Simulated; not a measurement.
## C₂H₆F₃NSi: molecular dynamics (part 1 of 5)

System: C₂H₆F₃NSi.
Method: RHF/6-31G*.

It belongs to a series of runs on one base structure; here: dynamics from the start.

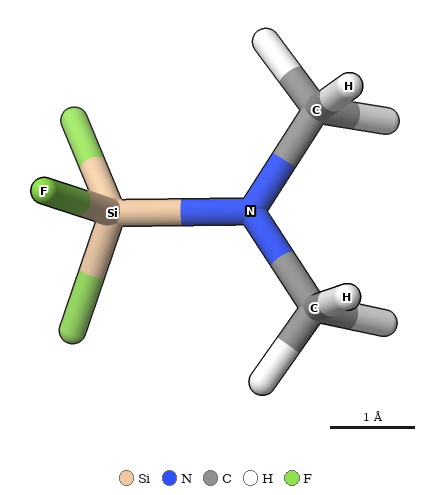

Figure 1. The starting structure (stick view, seen at a tilt).

Summary

| quantity | value |
| --- | --- |
| outcome | finished |
| mean temperature over the second half | 285 K |
| trajectory | 166 steps, 41.5 fs |
| ensemble | nvt_langevin |
| temperature in the input | 300.0 K |
| time step | 0.25 fs |
| potential energy (last step) | −19623.0214 eV |
| mean-field energy (last step) | −19623.0214 eV |
| largest force (length of the vector) (last step) | 2.104 eV/Å |
| hardware | 4 threads of Intel Xeon @ 2.50GHz (Skylake/Cascade Lake), 189 GiB of memory available, shared host |
| wall time | 8.8 min (CPU time 29 min) |
| peak memory | 0.3 GiB |

Remarks

So short a trajectory is not equilibrated. The logged temperature at the start can lie below the typed one, since it is counted over all degrees of freedom.

The input
```yaml
crystal:
  periodic: [false, false, false]
  atoms:
    - { symbol: Si, position_ang: [0.00922, -0.033056, 0.074744] }
    - { symbol: "N", position_ang: [0.026567, -0.066232, 1.747721] }
    - { symbol: C, position_ang: [-1.143539, -0.420137, 2.533455] }
    - { symbol: H, position_ang: [-1.914696, -0.840141, 1.901406] }
    - { symbol: H, position_ang: [-0.882579, -1.16491, 3.279499] }
    - { symbol: H, position_ang: [-1.553859, 0.446524, 3.045581] }
    - { symbol: C, position_ang: [1.137971, 0.446764, 2.530836] }
    - { symbol: H, position_ang: [1.438787, -0.283071, 3.276684] }
    - { symbol: H, position_ang: [1.991784, 0.64464, 1.896792] }
    - { symbol: H, position_ang: [0.87006, 1.367313, 3.043264] }
    - { symbol: F, position_ang: [1.466427, -0.220287, -0.484256] }
    - { symbol: F, position_ang: [-0.525628, 1.296453, -0.581958] }
    - { symbol: F, position_ang: [-0.918915, -1.173859, -0.480668] }
basis:
  gaussian: { orbitals: "6-31G*" }
hamiltonian:
  xc: hf
md:
  timestep: 0.25
  n_steps: 166
  ensemble: nvt_langevin
  temperature: 300.0
  initial_velocities: maxwell_boltzmann
  seed: 41649
  friction: 0.02
```

Launch command:
```bash
dft run input.yaml --threads 4 --pin off --max-ram 5120MiB --backend cpu --events-out ev --progress --plain --runs-dir out
```

Output
```
Engine: dft, x86_64-unknown-linux-gnu
Functional definition: HF
  exchange = exact_x
  correlation = 0
1270 factors; integrals over basis functions are off by at most 3.3e-4 eV
mean field evaluation 1: about -19619.7186 eV, gradient 4.3e1 eV
mean field evaluation 2: about -19619.8242 eV, gradient 4.3e1 eV
mean field evaluation 4: about -19623.3028 eV, gradient 3.3e0 eV
mean field evaluation 8: about -19623.3329 eV, gradient 1.2e-1 eV
mean field -19623.33298130 eV, -721.1441858899 hartree, gradient 1.8e-5 eV, S^2 0.000000; 0 other end points of the search recorded, 0 dependent functions left out
the calculation of the forces begins
reference -19623.33298130 eV, -721.1441858899 hartree; 33, 33 occupied and 88, 88 virtual orbitals, 1270 factors
md step     0: t =     0.00 fs  T =   276.9 K  F+E_penalty+E_count = -19623.33298130 eV  E_kin = 0.465336 eV  (33 SCF iters)
these checks for a lower state are left out or cut short: starts, cluster_reference, orbital_swaps, neighbouring_geometries, increment
1270 factors; integrals over basis functions are off by at most 3.2e-4 eV
mean field evaluation 16: about -19623.3304 eV, gradient 1.5e-3 eV
mean field -19623.33041084 eV, -721.1440914272 hartree, gradient 1.3e-5 eV, S^2 0.000000; 0 other end points of the search recorded, 0 dependent functions left out
the calculation of the forces begins
reference -19623.33041084 eV, -721.1440914272 hartree; 33, 33 occupied and 88, 88 virtual orbitals, 1270 factors
md step     1: t =     0.25 fs  T =   277.5 K  F+E_penalty+E_count = -19623.33041084 eV  E_kin = 0.466237 eV  (25 SCF iters)
[... from here on the SCF iterations and repeated set-up lines of each step are left out, up to the last step ...]
md step     2: t =     0.50 fs  T =   282.1 K  F+E_penalty+E_count = -19623.32261829 eV  E_kin = 0.474087 eV  (25 SCF iters)
md step     3: t =     0.75 fs  T =   286.3 K  F+E_penalty+E_count = -19623.30993249 eV  E_kin = 0.481058 eV  (25 SCF iters)
md step     4: t =     1.00 fs  T =   287.1 K  F+E_penalty+E_count = -19623.29290178 eV  E_kin = 0.482514 eV  (25 SCF iters)
md step     5: t =     1.25 fs  T =   285.9 K  F+E_penalty+E_count = -19623.27180846 eV  E_kin = 0.480487 eV  (25 SCF iters)
md step     6: t =     1.50 fs  T =   273.0 K  F+E_penalty+E_count = -19623.24871612 eV  E_kin = 0.458778 eV  (24 SCF iters)
md step     7: t =     1.75 fs  T =   267.8 K  F+E_penalty+E_count = -19623.22533286 eV  E_kin = 0.450005 eV  (24 SCF iters)
md step     8: t =     2.00 fs  T =   263.1 K  F+E_penalty+E_count = -19623.20196286 eV  E_kin = 0.442054 eV  (24 SCF iters)
md step     9: t =     2.25 fs  T =   259.8 K  F+E_penalty+E_count = -19623.17983378 eV  E_kin = 0.436579 eV  (24 SCF iters)
md step    10: t =     2.50 fs  T =   249.1 K  F+E_penalty+E_count = -19623.16054291 eV  E_kin = 0.418510 eV  (25 SCF iters)
md step    11: t =     2.75 fs  T =   227.9 K  F+E_penalty+E_count = -19623.14633284 eV  E_kin = 0.382947 eV  (25 SCF iters)
md step    12: t =     3.00 fs  T =   216.7 K  F+E_penalty+E_count = -19623.13924885 eV  E_kin = 0.364207 eV  (25 SCF iters)
md step    13: t =     3.25 fs  T =   212.3 K  F+E_penalty+E_count = -19623.13793305 eV  E_kin = 0.356711 eV  (25 SCF iters)
md step    14: t =     3.50 fs  T =   224.4 K  F+E_penalty+E_count = -19623.14101007 eV  E_kin = 0.377143 eV  (24 SCF iters)
md step    15: t =     3.75 fs  T =   215.8 K  F+E_penalty+E_count = -19623.14587136 eV  E_kin = 0.362625 eV  (24 SCF iters)
md step    16: t =     4.00 fs  T =   217.5 K  F+E_penalty+E_count = -19623.14924377 eV  E_kin = 0.365439 eV  (24 SCF iters)
md step    17: t =     4.25 fs  T =   207.6 K  F+E_penalty+E_count = -19623.15076452 eV  E_kin = 0.348886 eV  (24 SCF iters)
md step    18: t =     4.50 fs  T =   212.1 K  F+E_penalty+E_count = -19623.14930367 eV  E_kin = 0.356462 eV  (24 SCF iters)
md step    19: t =     4.75 fs  T =   218.3 K  F+E_penalty+E_count = -19623.14391736 eV  E_kin = 0.366799 eV  (24 SCF iters)
md step    20: t =     5.00 fs  T =   206.1 K  F+E_penalty+E_count = -19623.13492354 eV  E_kin = 0.346249 eV  (24 SCF iters)
md step    21: t =     5.25 fs  T =   191.9 K  F+E_penalty+E_count = -19623.12199329 eV  E_kin = 0.322392 eV  (24 SCF iters)
md step    22: t =     5.50 fs  T =   174.7 K  F+E_penalty+E_count = -19623.10626841 eV  E_kin = 0.293562 eV  (24 SCF iters)
md step    23: t =     5.75 fs  T =   169.0 K  F+E_penalty+E_count = -19623.08928239 eV  E_kin = 0.284031 eV  (24 SCF iters)
md step    24: t =     6.00 fs  T =   174.9 K  F+E_penalty+E_count = -19623.07105761 eV  E_kin = 0.293827 eV  (24 SCF iters)
md step    25: t =     6.25 fs  T =   165.5 K  F+E_penalty+E_count = -19623.05262536 eV  E_kin = 0.278097 eV  (24 SCF iters)
md step    26: t =     6.50 fs  T =   152.7 K  F+E_penalty+E_count = -19623.03614776 eV  E_kin = 0.256625 eV  (34 SCF iters)
md step    27: t =     6.75 fs  T =   141.8 K  F+E_penalty+E_count = -19623.02281886 eV  E_kin = 0.238349 eV  (24 SCF iters)
md step    28: t =     7.00 fs  T =   135.8 K  F+E_penalty+E_count = -19623.01252771 eV  E_kin = 0.228172 eV  (25 SCF iters)
md step    29: t =     7.25 fs  T =   151.1 K  F+E_penalty+E_count = -19623.00577991 eV  E_kin = 0.253886 eV  (24 SCF iters)
md step    30: t =     7.50 fs  T =   159.9 K  F+E_penalty+E_count = -19623.00401078 eV  E_kin = 0.268637 eV  (23 SCF iters)
md step    31: t =     7.75 fs  T =   163.8 K  F+E_penalty+E_count = -19623.00780304 eV  E_kin = 0.275212 eV  (24 SCF iters)
md step    32: t =     8.00 fs  T =   171.5 K  F+E_penalty+E_count = -19623.01586715 eV  E_kin = 0.288202 eV  (24 SCF iters)
md step    33: t =     8.25 fs  T =   182.5 K  F+E_penalty+E_count = -19623.02692211 eV  E_kin = 0.306743 eV  (24 SCF iters)
md step    34: t =     8.50 fs  T =   188.6 K  F+E_penalty+E_count = -19623.03995498 eV  E_kin = 0.316929 eV  (24 SCF iters)
md step    35: t =     8.75 fs  T =   191.3 K  F+E_penalty+E_count = -19623.05397634 eV  E_kin = 0.321527 eV  (24 SCF iters)
md step    36: t =     9.00 fs  T =   192.7 K  F+E_penalty+E_count = -19623.06855542 eV  E_kin = 0.323728 eV  (24 SCF iters)
md step    37: t =     9.25 fs  T =   197.3 K  F+E_penalty+E_count = -19623.08343729 eV  E_kin = 0.331613 eV  (24 SCF iters)
md step    38: t =     9.50 fs  T =   210.7 K  F+E_penalty+E_count = -19623.09842652 eV  E_kin = 0.354070 eV  (24 SCF iters)
md step    39: t =     9.75 fs  T =   224.2 K  F+E_penalty+E_count = -19623.11247301 eV  E_kin = 0.376794 eV  (25 SCF iters)
md step    40: t =    10.00 fs  T =   233.6 K  F+E_penalty+E_count = -19623.12407784 eV  E_kin = 0.392532 eV  (25 SCF iters)
md step    41: t =    10.25 fs  T =   239.0 K  F+E_penalty+E_count = -19623.13248478 eV  E_kin = 0.401630 eV  (25 SCF iters)
md step    42: t =    10.50 fs  T =   246.1 K  F+E_penalty+E_count = -19623.13773113 eV  E_kin = 0.413471 eV  (25 SCF iters)
md step    43: t =    10.75 fs  T =   245.9 K  F+E_penalty+E_count = -19623.14003873 eV  E_kin = 0.413247 eV  (24 SCF iters)
md step    44: t =    11.00 fs  T =   238.7 K  F+E_penalty+E_count = -19623.14047868 eV  E_kin = 0.401142 eV  (24 SCF iters)
md step    45: t =    11.25 fs  T =   229.8 K  F+E_penalty+E_count = -19623.13944073 eV  E_kin = 0.386070 eV  (24 SCF iters)
md step    46: t =    11.50 fs  T =   243.0 K  F+E_penalty+E_count = -19623.13671400 eV  E_kin = 0.408347 eV  (24 SCF iters)
md step    47: t =    11.75 fs  T =   251.2 K  F+E_penalty+E_count = -19623.13243486 eV  E_kin = 0.422076 eV  (24 SCF iters)
md step    48: t =    12.00 fs  T =   246.3 K  F+E_penalty+E_count = -19623.12786990 eV  E_kin = 0.413943 eV  (24 SCF iters)
md step    49: t =    12.25 fs  T =   256.2 K  F+E_penalty+E_count = -19623.12420337 eV  E_kin = 0.430589 eV  (24 SCF iters)
md step    50: t =    12.50 fs  T =   251.6 K  F+E_penalty+E_count = -19623.12098330 eV  E_kin = 0.422705 eV  (24 SCF iters)
md step    51: t =    12.75 fs  T =   256.9 K  F+E_penalty+E_count = -19623.11867461 eV  E_kin = 0.431659 eV  (24 SCF iters)
md step    52: t =    13.00 fs  T =   249.6 K  F+E_penalty+E_count = -19623.11915392 eV  E_kin = 0.419483 eV  (24 SCF iters)
md step    53: t =    13.25 fs  T =   251.2 K  F+E_penalty+E_count = -19623.12195183 eV  E_kin = 0.422134 eV  (24 SCF iters)
md step    54: t =    13.50 fs  T =   255.3 K  F+E_penalty+E_count = -19623.12579428 eV  E_kin = 0.429053 eV  (24 SCF iters)
md step    55: t =    13.75 fs  T =   262.9 K  F+E_penalty+E_count = -19623.13082563 eV  E_kin = 0.441834 eV  (34 SCF iters)
md step    56: t =    14.00 fs  T =   275.0 K  F+E_penalty+E_count = -19623.13585798 eV  E_kin = 0.462055 eV  (24 SCF iters)
md step    57: t =    14.25 fs  T =   279.6 K  F+E_penalty+E_count = -19623.13919300 eV  E_kin = 0.469899 eV  (24 SCF iters)
md step    58: t =    14.50 fs  T =   293.4 K  F+E_penalty+E_count = -19623.14043865 eV  E_kin = 0.492969 eV  (25 SCF iters)
md step    59: t =    14.75 fs  T =   297.2 K  F+E_penalty+E_count = -19623.13982159 eV  E_kin = 0.499479 eV  (25 SCF iters)
md step    60: t =    15.00 fs  T =   292.8 K  F+E_penalty+E_count = -19623.13628947 eV  E_kin = 0.491964 eV  (25 SCF iters)
md step    61: t =    15.25 fs  T =   298.7 K  F+E_penalty+E_count = -19623.12935451 eV  E_kin = 0.502003 eV  (25 SCF iters)
md step    62: t =    15.50 fs  T =   290.7 K  F+E_penalty+E_count = -19623.12043751 eV  E_kin = 0.488519 eV  (24 SCF iters)
md step    63: t =    15.75 fs  T =   274.3 K  F+E_penalty+E_count = -19623.11036589 eV  E_kin = 0.460876 eV  (24 SCF iters)
md step    64: t =    16.00 fs  T =   276.0 K  F+E_penalty+E_count = -19623.09906749 eV  E_kin = 0.463823 eV  (24 SCF iters)
md step    65: t =    16.25 fs  T =   280.7 K  F+E_penalty+E_count = -19623.08680711 eV  E_kin = 0.471695 eV  (24 SCF iters)
md step    66: t =    16.50 fs  T =   279.6 K  F+E_penalty+E_count = -19623.07363169 eV  E_kin = 0.469794 eV  (25 SCF iters)
md step    67: t =    16.75 fs  T =   285.2 K  F+E_penalty+E_count = -19623.05887991 eV  E_kin = 0.479279 eV  (25 SCF iters)
md step    68: t =    17.00 fs  T =   279.1 K  F+E_penalty+E_count = -19623.04245339 eV  E_kin = 0.468941 eV  (25 SCF iters)
md step    69: t =    17.25 fs  T =   258.5 K  F+E_penalty+E_count = -19623.02582681 eV  E_kin = 0.434428 eV  (25 SCF iters)
md step    70: t =    17.50 fs  T =   242.9 K  F+E_penalty+E_count = -19623.01009484 eV  E_kin = 0.408101 eV  (25 SCF iters)
md step    71: t =    17.75 fs  T =   215.2 K  F+E_penalty+E_count = -19622.99690245 eV  E_kin = 0.361682 eV  (25 SCF iters)
md step    72: t =    18.00 fs  T =   219.4 K  F+E_penalty+E_count = -19622.98729072 eV  E_kin = 0.368625 eV  (25 SCF iters)
md step    73: t =    18.25 fs  T =   216.9 K  F+E_penalty+E_count = -19622.98103538 eV  E_kin = 0.364428 eV  (25 SCF iters)
md step    74: t =    18.50 fs  T =   226.6 K  F+E_penalty+E_count = -19622.97745925 eV  E_kin = 0.380732 eV  (25 SCF iters)
md step    75: t =    18.75 fs  T =   232.6 K  F+E_penalty+E_count = -19622.97536650 eV  E_kin = 0.390812 eV  (25 SCF iters)
md step    76: t =    19.00 fs  T =   227.8 K  F+E_penalty+E_count = -19622.97571014 eV  E_kin = 0.382751 eV  (25 SCF iters)
md step    77: t =    19.25 fs  T =   230.1 K  F+E_penalty+E_count = -19622.97886200 eV  E_kin = 0.386637 eV  (24 SCF iters)
md step    78: t =    19.50 fs  T =   231.0 K  F+E_penalty+E_count = -19622.98367800 eV  E_kin = 0.388244 eV  (24 SCF iters)
md step    79: t =    19.75 fs  T =   225.1 K  F+E_penalty+E_count = -19622.98883090 eV  E_kin = 0.378193 eV  (24 SCF iters)
md step    80: t =    20.00 fs  T =   222.7 K  F+E_penalty+E_count = -19622.99382003 eV  E_kin = 0.374281 eV  (24 SCF iters)
md step    81: t =    20.25 fs  T =   230.6 K  F+E_penalty+E_count = -19622.99828167 eV  E_kin = 0.387428 eV  (24 SCF iters)
md step    82: t =    20.50 fs  T =   235.2 K  F+E_penalty+E_count = -19623.00181086 eV  E_kin = 0.395149 eV  (24 SCF iters)
md step    83: t =    20.75 fs  T =   240.5 K  F+E_penalty+E_count = -19623.00423006 eV  E_kin = 0.404109 eV  (34 SCF iters)
md step    84: t =    21.00 fs  T =   232.0 K  F+E_penalty+E_count = -19623.00569691 eV  E_kin = 0.389775 eV  (24 SCF iters)
md step    85: t =    21.25 fs  T =   240.2 K  F+E_penalty+E_count = -19623.00658535 eV  E_kin = 0.403700 eV  (24 SCF iters)
md step    86: t =    21.50 fs  T =   236.4 K  F+E_penalty+E_count = -19623.00701483 eV  E_kin = 0.397170 eV  (24 SCF iters)
md step    87: t =    21.75 fs  T =   227.2 K  F+E_penalty+E_count = -19623.00715299 eV  E_kin = 0.381702 eV  (24 SCF iters)
md step    88: t =    22.00 fs  T =   232.1 K  F+E_penalty+E_count = -19623.00694881 eV  E_kin = 0.390037 eV  (24 SCF iters)
md step    89: t =    22.25 fs  T =   244.1 K  F+E_penalty+E_count = -19623.00548584 eV  E_kin = 0.410129 eV  (24 SCF iters)
md step    90: t =    22.50 fs  T =   240.6 K  F+E_penalty+E_count = -19623.00321227 eV  E_kin = 0.404301 eV  (24 SCF iters)
md step    91: t =    22.75 fs  T =   237.4 K  F+E_penalty+E_count = -19623.00090809 eV  E_kin = 0.398896 eV  (24 SCF iters)
md step    92: t =    23.00 fs  T =   230.4 K  F+E_penalty+E_count = -19622.99724169 eV  E_kin = 0.387197 eV  (24 SCF iters)
md step    93: t =    23.25 fs  T =   238.3 K  F+E_penalty+E_count = -19622.99227513 eV  E_kin = 0.400512 eV  (24 SCF iters)
md step    94: t =    23.50 fs  T =   241.2 K  F+E_penalty+E_count = -19622.98744393 eV  E_kin = 0.405249 eV  (24 SCF iters)
md step    95: t =    23.75 fs  T =   261.7 K  F+E_penalty+E_count = -19622.98378175 eV  E_kin = 0.439678 eV  (24 SCF iters)
md step    96: t =    24.00 fs  T =   266.3 K  F+E_penalty+E_count = -19622.98051429 eV  E_kin = 0.447535 eV  (24 SCF iters)
md step    97: t =    24.25 fs  T =   260.2 K  F+E_penalty+E_count = -19622.97701534 eV  E_kin = 0.437236 eV  (24 SCF iters)
md step    98: t =    24.50 fs  T =   267.3 K  F+E_penalty+E_count = -19622.97375085 eV  E_kin = 0.449181 eV  (24 SCF iters)
md step    99: t =    24.75 fs  T =   263.1 K  F+E_penalty+E_count = -19622.97012226 eV  E_kin = 0.442190 eV  (24 SCF iters)
md step   100: t =    25.00 fs  T =   246.9 K  F+E_penalty+E_count = -19622.96595092 eV  E_kin = 0.414844 eV  (24 SCF iters)
md step   101: t =    25.25 fs  T =   236.2 K  F+E_penalty+E_count = -19622.96175947 eV  E_kin = 0.396905 eV  (24 SCF iters)
md step   102: t =    25.50 fs  T =   235.0 K  F+E_penalty+E_count = -19622.95735222 eV  E_kin = 0.394973 eV  (24 SCF iters)
md step   103: t =    25.75 fs  T =   240.5 K  F+E_penalty+E_count = -19622.95175265 eV  E_kin = 0.404129 eV  (24 SCF iters)
md step   104: t =    26.00 fs  T =   228.3 K  F+E_penalty+E_count = -19622.94428792 eV  E_kin = 0.383606 eV  (24 SCF iters)
md step   105: t =    26.25 fs  T =   214.9 K  F+E_penalty+E_count = -19622.93585654 eV  E_kin = 0.361075 eV  (24 SCF iters)
md step   106: t =    26.50 fs  T =   218.6 K  F+E_penalty+E_count = -19622.92606407 eV  E_kin = 0.367271 eV  (24 SCF iters)
md step   107: t =    26.75 fs  T =   222.0 K  F+E_penalty+E_count = -19622.91469465 eV  E_kin = 0.373052 eV  (24 SCF iters)
md step   108: t =    27.00 fs  T =   225.3 K  F+E_penalty+E_count = -19622.90255345 eV  E_kin = 0.378597 eV  (24 SCF iters)
md step   109: t =    27.25 fs  T =   227.1 K  F+E_penalty+E_count = -19622.89007854 eV  E_kin = 0.381674 eV  (24 SCF iters)
md step   110: t =    27.50 fs  T =   227.7 K  F+E_penalty+E_count = -19622.87667760 eV  E_kin = 0.382652 eV  (25 SCF iters)
md step   111: t =    27.75 fs  T =   217.6 K  F+E_penalty+E_count = -19622.86236471 eV  E_kin = 0.365723 eV  (24 SCF iters)
md step   112: t =    28.00 fs  T =   217.0 K  F+E_penalty+E_count = -19622.84997109 eV  E_kin = 0.364604 eV  (34 SCF iters)
md step   113: t =    28.25 fs  T =   225.4 K  F+E_penalty+E_count = -19622.84195996 eV  E_kin = 0.378777 eV  (24 SCF iters)
md step   114: t =    28.50 fs  T =   231.5 K  F+E_penalty+E_count = -19622.83841514 eV  E_kin = 0.388959 eV  (24 SCF iters)
md step   115: t =    28.75 fs  T =   245.2 K  F+E_penalty+E_count = -19622.83926114 eV  E_kin = 0.412045 eV  (24 SCF iters)
md step   116: t =    29.00 fs  T =   249.3 K  F+E_penalty+E_count = -19622.84357829 eV  E_kin = 0.418847 eV  (24 SCF iters)
md step   117: t =    29.25 fs  T =   261.2 K  F+E_penalty+E_count = -19622.85030733 eV  E_kin = 0.438889 eV  (24 SCF iters)
md step   118: t =    29.50 fs  T =   265.1 K  F+E_penalty+E_count = -19622.85942070 eV  E_kin = 0.445546 eV  (24 SCF iters)
md step   119: t =    29.75 fs  T =   274.0 K  F+E_penalty+E_count = -19622.87100177 eV  E_kin = 0.460435 eV  (24 SCF iters)
md step   120: t =    30.00 fs  T =   269.6 K  F+E_penalty+E_count = -19622.88555907 eV  E_kin = 0.453092 eV  (24 SCF iters)
```
